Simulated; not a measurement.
# Single-point calculation of Al₄₈O₇₁H (part 1 of 2)

The run: single-point calculation of Al₄₈O₇₁H (defect cell, 120 atoms in the cell). Method and program: DFT, HSE06, PAW, plane waves (unnamed code).

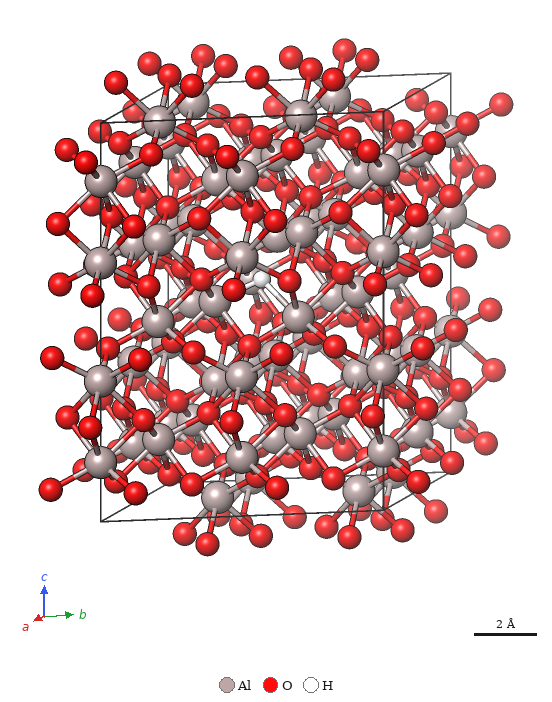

Fig. 1: The input geometry (ball-and-stick view of the cell of the calculation, seen slightly off an axis; bonded neighbours outside the cell are drawn too).

### Results in brief

| quantity | value |
| --- | --- |
| outcome | converged |
| electrons treated | 571 |
| free energy | −66294.7994 eV |
| Fermi energy | 13.383 eV |
| net moment of the cell | 1.00 μB |
| largest force (length of the vector) | 0.263 eV/Å |
| hardware | 1 × NVIDIA H100 80GB HBM3, 4 threads of AMD EPYC, 65 GiB of memory available, shared host |
| wall time | 85 s (CPU time 3.4 min) |
| peak memory | 3.5 GiB |

Warnings of the run: the state was not tested for a lower one. The k-point mesh is coarse for a cell of this size, so the results may not be converged.

### Input
```yaml
crystal:
  lattice:
    - [9.547862, 0.000000, 0.000000]
    - [-4.773931, 8.268691, 0.000000]
    - [0.000000, 0.000000, 13.013576]
  atoms:
    - { symbol: Al, position: [0.333378, 0.165877, 0.185795] }
    - { symbol: Al, position: [0.334273, 0.666243, 0.186347] }
    - { symbol: Al, position: [0.833745, 0.164902, 0.185362] }
    - { symbol: Al, position: [0.834299, 0.666078, 0.185725] }
    - { symbol: Al, position: [0.166936, 0.333578, 0.019350] }
    - { symbol: Al, position: [0.166274, 0.833595, 0.019197] }
    - { symbol: Al, position: [0.666544, 0.333672, 0.019195] }
    - { symbol: Al, position: [0.666003, 0.833294, 0.021056] }
    - { symbol: Al, position: [0.167402, 0.331446, 0.315392] }
    - { symbol: Al, position: [0.167240, 0.832209, 0.314880] }
    - { symbol: Al, position: [0.669062, 0.333025, 0.311143] }
    - { symbol: Al, position: [0.667057, 0.832063, 0.315535] }
    - { symbol: Al, position: [0.167975, 0.333355, 0.519746] }
    - { symbol: Al, position: [0.165189, 0.832412, 0.519330] }
    - { symbol: Al, position: [0.669580, 0.324923, 0.511839], spin: 0.429 }
    - { symbol: Al, position: [0.665771, 0.829579, 0.520331] }
    - { symbol: Al, position: [0.000882, 0.998527, 0.352588] }
    - { symbol: Al, position: [0.003765, 0.498341, 0.350111] }
    - { symbol: Al, position: [0.499860, 0.997492, 0.352084] }
    - { symbol: Al, position: [0.500015, 0.497440, 0.352921] }
    - { symbol: Al, position: [0.000273, 0.999555, 0.148577] }
    - { symbol: Al, position: [0.000143, 0.499333, 0.147198] }
    - { symbol: Al, position: [0.500226, 0.000128, 0.148282] }
    - { symbol: Al, position: [0.500147, 0.499632, 0.148674] }
    - { symbol: Al, position: [0.999905, 0.998983, 0.648656] }
    - { symbol: Al, position: [0.996543, 0.499125, 0.647706] }
    - { symbol: Al, position: [0.499692, 0.000113, 0.648385] }
    - { symbol: Al, position: [0.500043, 0.505233, 0.653307], spin: 0.429 }
    - { symbol: Al, position: [0.999377, 0.000918, 0.853120] }
    - { symbol: Al, position: [0.999227, 0.500453, 0.852271] }
    - { symbol: Al, position: [0.498116, 0.001016, 0.852542] }
    - { symbol: Al, position: [0.500150, 0.503226, 0.856018] }
    - { symbol: Al, position: [0.334024, 0.168847, 0.685877] }
    - { symbol: Al, position: [0.330823, 0.667640, 0.686530] }
    - { symbol: Al, position: [0.832713, 0.166232, 0.685712] }
    - { symbol: Al, position: [0.824849, 0.669087, 0.690485], spin: 0.429 }
    - { symbol: Al, position: [0.334736, 0.166263, 0.481841] }
    - { symbol: Al, position: [0.332735, 0.665858, 0.482297] }
    - { symbol: Al, position: [0.835656, 0.163189, 0.481470] }
    - { symbol: Al, position: [0.835847, 0.659557, 0.478498], spin: 0.429 }
    - { symbol: Al, position: [0.332901, 0.166961, 0.981911] }
    - { symbol: Al, position: [0.331695, 0.667206, 0.982668] }
    - { symbol: Al, position: [0.833380, 0.167836, 0.981693] }
    - { symbol: Al, position: [0.832894, 0.667744, 0.982074] }
    - { symbol: Al, position: [0.165690, 0.333866, 0.815223] }
    - { symbol: Al, position: [0.165540, 0.834177, 0.815109] }
    - { symbol: Al, position: [0.665170, 0.333627, 0.815043] }
    - { symbol: Al, position: [0.665526, 0.838743, 0.818667] }
    - { symbol: O, position: [0.153337, 0.999088, 0.250574] }
    - { symbol: O, position: [0.154154, 0.498712, 0.250272] }
    - { symbol: O, position: [0.653317, 0.998515, 0.250440] }
    - { symbol: O, position: [0.653142, 0.499305, 0.249461] }
    - { symbol: O, position: [0.333065, 0.013478, 0.083875] }
    - { symbol: O, position: [0.333019, 0.513523, 0.084736] }
    - { symbol: O, position: [0.833376, 0.013918, 0.084548] }
    - { symbol: O, position: [0.833604, 0.513815, 0.083575] }
    - { symbol: O, position: [0.000362, 0.151411, 0.250610] }
    - { symbol: O, position: [0.002310, 0.652800, 0.248790] }
    - { symbol: O, position: [0.500618, 0.151652, 0.249594] }
    - { symbol: O, position: [0.500638, 0.651801, 0.251391] }
    - { symbol: O, position: [0.347399, 0.346019, 0.250620] }
    - { symbol: O, position: [0.347459, 0.846178, 0.250798] }
    - { symbol: O, position: [0.848630, 0.345309, 0.247823] }
    - { symbol: O, position: [0.847196, 0.845309, 0.251209] }
    - { symbol: O, position: [0.180234, 0.166376, 0.083955] }
    - { symbol: O, position: [0.180488, 0.666671, 0.083541] }
    - { symbol: O, position: [0.680467, 0.166613, 0.083410] }
    - { symbol: O, position: [0.680552, 0.666762, 0.084594] }
    - { symbol: O, position: [0.180374, 0.013380, 0.583890] }
    - { symbol: O, position: [0.178543, 0.513049, 0.584031] }
    - { symbol: O, position: [0.680177, 0.011968, 0.583803] }
    - { symbol: O, position: [0.167568, 0.179028, 0.417369] }
    - { symbol: O, position: [0.166893, 0.679185, 0.417002] }
    - { symbol: O, position: [0.668980, 0.176865, 0.415110] }
    - { symbol: O, position: [0.665991, 0.674347, 0.420107] }
    - { symbol: O, position: [0.014850, 0.331062, 0.416410] }
    - { symbol: O, position: [0.014216, 0.831426, 0.416711] }
    - { symbol: O, position: [0.514334, 0.329841, 0.414773] }
    - { symbol: O, position: [0.514350, 0.831164, 0.417181] }
    - { symbol: O, position: [0.013438, 0.181258, 0.917093] }
    - { symbol: O, position: [0.012349, 0.680692, 0.916735] }
    - { symbol: O, position: [0.513100, 0.180865, 0.917393] }
    - { symbol: O, position: [0.511978, 0.682252, 0.920797] }
    - { symbol: O, position: [0.998613, 0.347632, 0.750402] }
    - { symbol: O, position: [0.998489, 0.847668, 0.751102] }
    - { symbol: O, position: [0.498603, 0.347737, 0.752466], spin: 0.429 }
    - { symbol: O, position: [0.497899, 0.848299, 0.751604] }
    - { symbol: O, position: [0.485962, 0.319212, 0.084002] }
    - { symbol: O, position: [0.485861, 0.819823, 0.085069] }
    - { symbol: O, position: [0.986681, 0.319275, 0.083091] }
    - { symbol: O, position: [0.986416, 0.819558, 0.084063] }
    - { symbol: O, position: [0.487956, 0.167352, 0.582957] }
    - { symbol: O, position: [0.483013, 0.668868, 0.585262] }
    - { symbol: O, position: [0.986906, 0.165106, 0.583620] }
    - { symbol: O, position: [0.980126, 0.662808, 0.582700] }
    - { symbol: O, position: [0.335720, 0.321074, 0.584233] }
    - { symbol: O, position: [0.331154, 0.819708, 0.584280] }
    - { symbol: O, position: [0.834531, 0.316612, 0.582330] }
    - { symbol: O, position: [0.831387, 0.815382, 0.584275] }
    - { symbol: O, position: [0.320175, 0.485196, 0.417727] }
    - { symbol: O, position: [0.320193, 0.985171, 0.417119] }
    - { symbol: O, position: [0.823737, 0.483519, 0.409343] }
    - { symbol: O, position: [0.819813, 0.982438, 0.417467] }
    - { symbol: O, position: [0.318983, 0.334209, 0.918069] }
    - { symbol: O, position: [0.318244, 0.833822, 0.917350] }
    - { symbol: O, position: [0.819020, 0.334023, 0.916712] }
    - { symbol: O, position: [0.820395, 0.836816, 0.919977] }
    - { symbol: O, position: [0.346079, 0.001171, 0.750450] }
    - { symbol: O, position: [0.345768, 0.501786, 0.751886] }
    - { symbol: O, position: [0.846495, 0.000770, 0.751042] }
    - { symbol: O, position: [0.842752, 0.499357, 0.748381], spin: 0.429 }
    - { symbol: O, position: [0.152581, 0.153706, 0.750508] }
    - { symbol: O, position: [0.149977, 0.653289, 0.750146] }
    - { symbol: O, position: [0.652255, 0.153406, 0.750212] }
    - { symbol: O, position: [0.651740, 0.659452, 0.761302] }
    - { symbol: O, position: [0.165847, 0.486926, 0.917213] }
    - { symbol: O, position: [0.166136, 0.986854, 0.917265] }
    - { symbol: O, position: [0.666208, 0.486434, 0.918591] }
    - { symbol: O, position: [0.665457, 0.987964, 0.917943] }
    - { symbol: H, position: [0.690442, 0.495578, 0.563790], spin: 0.429 }
  symmetry: { detect: false }
kpoints:
  mp_grid: { grid: [1, 1, 1], shift: [0.25, 0.25, 0.25] }
hamiltonian:
  xc: hse06
magnetization:
  spin_polarized: true
scf:
  occupations: { method: fermi_dirac, width: 0.01 }
output:
  forces: true
  eigenvalues: true
  populations: true
  eigenstates: { kpoints: [[0.25, 0.25, 0.25]], e_range: [-6.0, 6.0], localisation: true }
```

Run as:
```bash
dft run in.yaml --threads 4 --pin off --max-ram 61750MiB --runs-dir r --events-out ev --progress --plain --backend cuda --devices 0, --max-vram 37GiB
```

### Output
```
Pseudopotentials: kind: paw
Functional definition: HSE06
  parameter a = 0.25
  parameter omega = 0.11/bohr
  exchange = pbe_x - a*pbe_x_sr(omega) + a*exact_x_sr(omega)
  correlation = pbe_c
Crystal: 120 atoms, lattice volume = 1027.400 Å³
Basis set: ecut = 420 eV, 20023 PW (Γ), exchange–correlation on 128×128×180 points (8 copies of the dense FFT grid, shifted against one another)
Bands: 408, of which v1, the nominal top of the filled ones, is band 286 counted from 1 (285 counted from 0)
Symmetry: 1 space group operations
k-points: 1
Non-local potential: Al, projectors of the file, l = 0: 2, l = 1: 2, l = 2: 1
Non-local potential: O, projectors of the file, l = 0: 2, l = 1: 2, l = 2: 1
Non-local potential: H, projectors of the file, l = 0: 2, l = 1: 1
PAW form: soft (Blöchl's): semilocal exchange-correlation on the pseudo side does not see the compensation charge
PAW frozen core: Al, regenerated for the run's functional, and the local potential with it (the file was generated under x = pbe(κ = 0.804, μ = 0.2195149727645171), c = pbe(β = 0.06672455060314922))
PAW frozen core: O, regenerated for the run's functional, and the local potential with it (the file was generated under x = pbe(κ = 0.804, μ = 0.2195149727645171), c = pbe(β = 0.06672455060314922))
PAW one-centre angular grid: Al, 110 points (default); XC on 64 Gauss nodes
PAW one-centre angular grid: O, 110 points (default); XC on 96 Gauss nodes
PAW one-centre angular grid: H, 110 points (default); XC on 64 Gauss nodes
Initial density: superposition of atomic densities (chi_scale 0.1, normalization cell, long waves kept (reshape's long-wave potential 0.31 eV rms))
Starting moments: Σ|m| = 3.003 μB on 7 of 120 sites
Initial wavefunctions: pseudopotential atomic-orbital guess
Functional: x = pbe(κ = 0.804, μ = 0.2195149727645171), c = pbe(β = 0.06672455060314922), warm-up for x = pbe(κ = 0.804, μ = 0.2195149727645171) + 0.25 (exact − pbe) at short range (hse, ω = 0.20786987370883472 Å⁻¹), c = pbe(β = 0.06672455060314922); HSE06 as pw.x's `hse` composes it (authors' and Libxc's form: `xc: wpbeh`)
iter 1 solved again at ethr=2.80e-2 eV; its pass at ethr=1.00e-1 eV (dr2=1.60e2 eV) is discarded
SCF iter   1: F=—  HF=-66322.659473 eV  |F-HF|=—  |Δ(HF+E_count)|=         —  Δρ=6.47e-2 (↑6.31e-2 ↓6.47e-2)  dr2=1.59e2  dr2_m=3.83e-1  M=1.000 μB ∫|m|=1.226 μB  β_m=0.30  ethr=2.80e-2  ⟨swp⟩=2.0  Hψ=4558  notcnv=0
preconditioner: auto → none  [insulator: Δε(μ)=0.553 eV  Ē_g=18.441 eV  σ=0.010 eV  W_gap=1.00  n_scr=250 (ndim 8)  ℏωp=27.7 eV  f_vac=0.000  D(μ)=0.00/eV (n_scr^D=0)]
SCF iter   2: F=—  HF=-66278.457634 eV  |F-HF|=—  |Δ(HF+E_count)|=    4.42e1  Δρ=2.42e-2 (↑2.34e-2 ↓2.42e-2)  dr2=1.89e1  dr2_m=2.11e-1  M=1.000 μB ∫|m|=1.197 μB  β_m=0.30  ethr=2.79e-2  ⟨swp⟩=4.0  Hψ=1853  notcnv=0
SCF iter   3: F=—  HF=-66277.721443 eV  |F-HF|=—  |Δ(HF+E_count)|=   7.36e-1  Δρ=1.57e-2 (↑1.57e-2 ↓1.56e-2)  dr2=3.45e0  dr2_m=1.16e-1  M=1.000 μB ∫|m|=1.143 μB  β_m=0.30  ethr=3.32e-3  ⟨swp⟩=11.5  Hψ=2791  notcnv=0  defer=33
SCF iter   4: F=—  HF=-66278.044079 eV  |F-HF|=—  |Δ(HF+E_count)|=   3.23e-1  Δρ=5.92e-3 (↑5.63e-3 ↓5.92e-3)  dr2=1.07e0  dr2_m=6.34e-2  M=1.000 μB ∫|m|=1.109 μB  β_m=0.30  ethr=6.04e-4  ⟨swp⟩=7.0  Hψ=2470  notcnv=0
iter 5 solved again at ethr=2.80e-6 eV; its pass at ethr=1.87e-4 eV (dr2=1.60e-2 eV) is discarded
SCF iter   5: F=—  HF=-66277.900364 eV  |F-HF|=—  |Δ(HF+E_count)|=   1.44e-1  Δρ=2.25e-3 (↑2.25e-3 ↓1.90e-3)  dr2=1.64e-2  dr2_m=3.53e-2  M=1.000 μB ∫|m|=1.089 μB  β_m=0.30  ethr=2.80e-6  ⟨swp⟩=11.0  Hψ=4813  notcnv=0  defer=46
SCF iter   6: F=—  HF=-66277.919280 eV  |F-HF|=—  |Δ(HF+E_count)|=   1.89e-2  Δρ=1.54e-3 (↑1.54e-3 ↓1.46e-3)  dr2=3.12e-3  dr2_m=1.99e-2  M=1.000 μB ∫|m|=1.077 μB  β_m=0.30  ethr=2.80e-6  ⟨swp⟩=10.5  Hψ=2290  notcnv=0  defer=32
SCF iter   7: F=—  HF=-66277.930769 eV  |F-HF|=—  |Δ(HF+E_count)|=   1.15e-2  Δρ=1.11e-3 (↑1.11e-3 ↓1.11e-3)  dr2=2.97e-4  dr2_m=1.13e-2  M=1.000 μB ∫|m|=1.068 μB  β_m=0.30  ethr=5.47e-7  ⟨swp⟩=7.5  Hψ=2441  notcnv=0  defer=31
Mixer restart at iter 7: flushing history
spin-set hold released at iteration 7 (site moments contracting): the magnetisation degrees of freedom join the quasi-Newton model from the next iteration; the mixer history was flushed
SCF iter   8: F=—  HF=-66277.937518 eV  |F-HF|=—  |Δ(HF+E_count)|=   6.75e-3  Δρ=8.36e-4 (↑8.36e-4 ↓8.35e-4)  dr2=1.37e-4  dr2_m=6.47e-3  M=1.000 μB ∫|m|=1.062 μB  β_m=0.65  ethr=5.21e-8  ⟨swp⟩=8.0  Hψ=2113  notcnv=0  defer=21
SCF iter   9: F=-66277.946774 eV  HF=-66277.946785 eV  |F-HF|=1.11e-5  |Δ(HF+E_count)|=   9.27e-3  Δρ=6.65e-5 (↑5.11e-5 ↓6.65e-5)  dr2=4.00e-5  dr2_m=2.38e-5  M=1.000 μB ∫|m|=1.055 μB  ethr=2.40e-8  ⟨swp⟩=8.5  Hψ=3350  notcnv=0  defer=15
SCF 1 stopped early in 9 iterations: F = -66277.946774 eV  dr2 = 4.00e-5
  greatest PAW one-centre occupation: 0.869 electrons in one spin orbital (limit 2), on the O atom at site 114 (counted from 0), in its partial waves of l = 0
Initial density: handed on by an earlier stage of this run
Starting moments: Σ|m| = 3.003 μB on 7 of 120 sites; this step starts from the density that it was given
Initial wavefunctions: those handed on with the density
Functional: x = pbe(κ = 0.804, μ = 0.2195149727645171) + 0.25 (exact − pbe) at short range (hse, ω = 0.20786987370883472 Å⁻¹), c = pbe(β = 0.06672455060314922); HSE06 as pw.x's `hse` composes it (authors' and Libxc's form: `xc: wpbeh`)
Exchange kernel: α = 0.2500, screened, ω = 0.2079 Å⁻¹, Wigner–Seitz truncation, v(0) = 896.8962 eV·Å³, q-mesh 1×1×1, nearest image of the exchange supercell L = 9.55 Å, pair-density grid 48×48×64, without the augmentation charges, whose exchange is taken in its separable form (sized by the pseudopotential files, 60×60×90 at the most)
Frozen-core exchange: fock
SCF iter   1: F=—  HF=-66294.757053 eV  |F-HF|=—  |Δ(HF+E_count)|=         —  Δρ=3.77e-3 (↑3.77e-3 ↓3.76e-3)  dr2=2.95e-1  dr2_m=3.49e-4  M=1.000 μB ∫|m|=1.090 μB  β_m=0.30  ethr=7.01e-8  ⟨swp⟩=20.0  Hψ=5752  notcnv=2
preconditioner: auto → none  [insulator: Δε(μ)=2.310 eV  Ē_g=20.030 eV  σ=0.010 eV  W_gap=1.00  n_scr=250 (ndim 8)  ℏωp=27.7 eV  f_vac=0.000  D(μ)=0.00/eV (n_scr^D=0)]
SCF iter   2: F=—  HF=-66294.873368 eV  |F-HF|=—  |Δ(HF+E_count)|=   1.16e-1  Δρ=2.90e-3 (↑2.90e-3 ↓2.89e-3)  dr2=1.55e-1  dr2_m=2.80e-4  M=1.000 μB ∫|m|=1.076 μB  β_m=0.56  ethr=7.01e-8  ⟨swp⟩=8.0  Hψ=3586  notcnv=0
SCF iter   3: F=—  HF=-66294.803744 eV  |F-HF|=—  |Δ(HF+E_count)|=   6.96e-2  Δρ=6.12e-4 (↑6.07e-4 ↓6.12e-4)  dr2=1.02e-2  dr2_m=1.18e-5  M=1.000 μB ∫|m|=1.079 μB  β_m=0.59  ethr=7.01e-8  ⟨swp⟩=8.5  Hψ=3561  notcnv=0  defer=1
SCF iter   4: F=—  HF=-66294.800647 eV  |F-HF|=—  |Δ(HF+E_count)|=   3.10e-3  Δρ=1.53e-4 (↑1.53e-4 ↓1.47e-4)  dr2=9.46e-4  dr2_m=2.90e-6  M=1.000 μB ∫|m|=1.076 μB  β_m=0.54  ethr=7.01e-8  ⟨swp⟩=7.5  Hψ=3074  notcnv=0
SCF iter   5: F=—  HF=-66294.800335 eV  |F-HF|=—  |Δ(HF+E_count)|=   3.12e-4  Δρ=8.37e-5 (↑8.37e-5 ↓8.06e-5)  dr2=2.35e-4  dr2_m=8.96e-7  M=1.000 μB ∫|m|=1.076 μB  β_m=0.70  ethr=7.01e-8  ⟨swp⟩=6.0  Hψ=1503  notcnv=0  defer=18
SCF iter   6: F=-66294.800246 eV  HF=-66294.800252 eV  |F-HF|=6.02e-6  |Δ(HF+E_count)|=   8.32e-5  Δρ=1.86e-5 (↑1.86e-5 ↓1.85e-5)  dr2=7.43e-6  dr2_m=1.54e-7  M=1.000 μB ∫|m|=1.076 μB  ethr=4.04e-8  ⟨swp⟩=7.0  Hψ=2007  notcnv=0  defer=19
SCF 2 stopped early in 6 iterations: F = -66294.800246 eV  dr2 = 7.43e-6
  Residual-converged pass: ⟨swp⟩=3.5  Hψ=1959  notcnv=0  max |occ|·‖R‖ = 6.5e-6 eV (tolerance 6.7e-6 eV)  dr2=7.92e-6  dr2_m=1.54e-7  dr2_onsite=1.01e-6  max |Δocc| = 0.0e0
  greatest PAW one-centre occupation: 0.872 electrons in one spin orbital (limit 2), on the O atom at site 114 (counted from 0), in its partial waves of l = 0
hybrid outer 1: dexx = +1.910e-1 eV, tail = 1.95e-4 eV
SCF iter   1: F=—  HF=-66294.799400 eV  |F-HF|=—  |Δ(HF+E_count)|=         —  Δρ=1.24e-5 (↑1.21e-5 ↓1.24e-5)  dr2=1.96e-6  dr2_m=3.84e-8  M=1.000 μB ∫|m|=1.076 μB  β_m=0.30  ethr=1.71e-7  ⟨swp⟩=18.5  Hψ=2521  notcnv=1
preconditioner: auto → none  [insulator: Δε(μ)=2.423 eV  Ē_g=20.020 eV  σ=0.010 eV  W_gap=1.00  n_scr=250 (ndim 8)  ℏωp=27.7 eV  f_vac=0.000  D(μ)=0.00/eV (n_scr^D=0)]
SCF iter   2: F=—  HF=-66294.799402 eV  |F-HF|=—  |Δ(HF+E_count)|=   2.77e-6  Δρ=8.87e-6 (↑8.76e-6 ↓8.87e-6)  dr2=6.84e-7  dr2_m=2.64e-8  M=1.000 μB ∫|m|=1.076 μB  β_m=0.40  ethr=3.28e-10  ⟨swp⟩=8.5  Hψ=2388  notcnv=0  defer=32
SCF iter   3: F=—  HF=-66294.799403 eV  |F-HF|=—  |Δ(HF+E_count)|=   6.84e-7  Δρ=4.90e-6 (↑4.90e-6 ↓4.79e-6)  dr2=1.87e-7  dr2_m=1.10e-8  M=1.000 μB ∫|m|=1.076 μB  β_m=0.57  ethr=1.18e-10  ⟨swp⟩=5.0  Hψ=1646  notcnv=0  defer=53
SCF iter   4: F=—  HF=-66294.799403 eV  |F-HF|=—  |Δ(HF+E_count)|=   2.74e-7  Δρ=1.43e-6 (↑1.32e-6 ↓1.43e-6)  dr2=3.48e-8  dr2_m=1.61e-9  M=1.000 μB ∫|m|=1.076 μB  β_m=0.55  ethr=3.25e-11  ⟨swp⟩=7.5  Hψ=2557  notcnv=0  defer=41
SCF iter   5: F=—  HF=-66294.799403 eV  |F-HF|=—  |Δ(HF+E_count)|=   8.91e-9  Δρ=5.10e-7 (↑4.86e-7 ↓5.10e-7)  dr2=5.98e-9  dr2_m=2.56e-10  M=1.000 μB ∫|m|=1.076 μB  β_m=0.68  ethr=5.88e-12  ⟨swp⟩=5.0  Hψ=1598  notcnv=0  defer=49
SCF iter   6: F=-66294.799403 eV  HF=-66294.799403 eV  |F-HF|=8.00e-10  |Δ(HF+E_count)|=   1.88e-9  Δρ=1.95e-7 (↑1.95e-7 ↓1.70e-7)  dr2=9.53e-10  dr2_m=3.92e-11  M=1.000 μB ∫|m|=1.076 μB  ethr=2.35e-12 (applied; sched 1.03e-12)  ⟨swp⟩=6.0  Hψ=1640  notcnv=0  defer=41
SCF 3 converged in 6 iterations: F = -66294.799403 eV  dr2 = 9.53e-10
  Residual-converged pass: ⟨swp⟩=3.0  Hψ=1816  notcnv=0  max |occ|·‖R‖ = 1.7e-7 eV (tolerance 2.7e-7 eV)  dr2=1.07e-9  dr2_m=4.07e-11  dr2_onsite=5.60e-11  max |Δocc| = 0.0e0
```

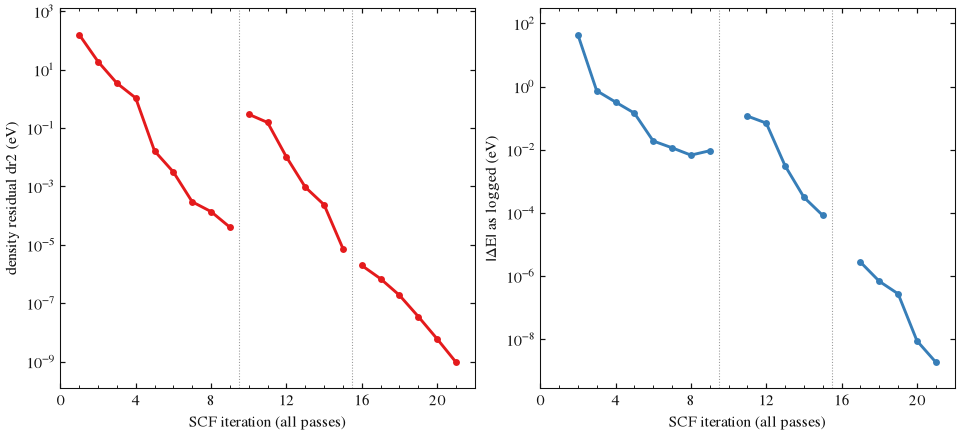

Fig. 2: Convergence of the self-consistent field: density residual dr2 and size of the energy change against the SCF iteration. The run starts with a semilocal functional; after that each stretch between dotted lines is one SCF of the hybrid functional between two exact rebuilds of the exchange operator by the outer loop. Early passes are stopped at a loose threshold. The passes take 9, 6 and 6 iterations.
